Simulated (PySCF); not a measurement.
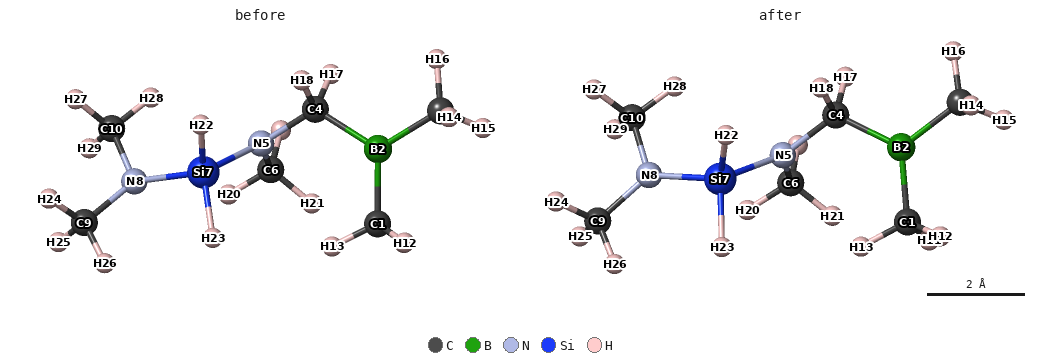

The structure of C₆H₁₉BN₂Si before (left) and after (right) a relaxation, at one scale.

A ball-and-stick model, seen at a tilt.

The start comes from GFN2-xTB. Its atoms were then displaced at random by about 0.01 Å.

Method: PBE0-D3(BJ)/def2-SVP geometry optimisation, gas phase (PySCF 2.14.0, density-fitted response routines). 

### Describe what moved and what it gained.

Over 10 geometry steps the energy falls by 6.69 kcal/mol. The atom that moves furthest after the best rigid fit is an H atom (0.42 Å). Largest moves by element: H 0.42 Å, C 0.29 Å, N 0.26 Å, Si 0.15 Å, B 0.08 Å. Near-neighbour distances that change, for instance: H–Si 1.459 → 1.502 Å, C–H 1.065 → 1.100 Å, B–C 1.614 → 1.582 Å, C–H 1.078 → 1.109 Å. Among the angles between lasting bonds that change: H–C–H 105.6° → 110.0°, C–N–Si 120.1° → 123.9°, B–C–H 116.8° → 113.6°.

Run time: the PBE0-D3(BJ)/def2-SVP geometry optimisation behind this (29 atoms in its input) needed 7 min of wall time on one thread of Arm Neoverse V1, with a peak memory of 1.1 GiB. The host was shared with other jobs.
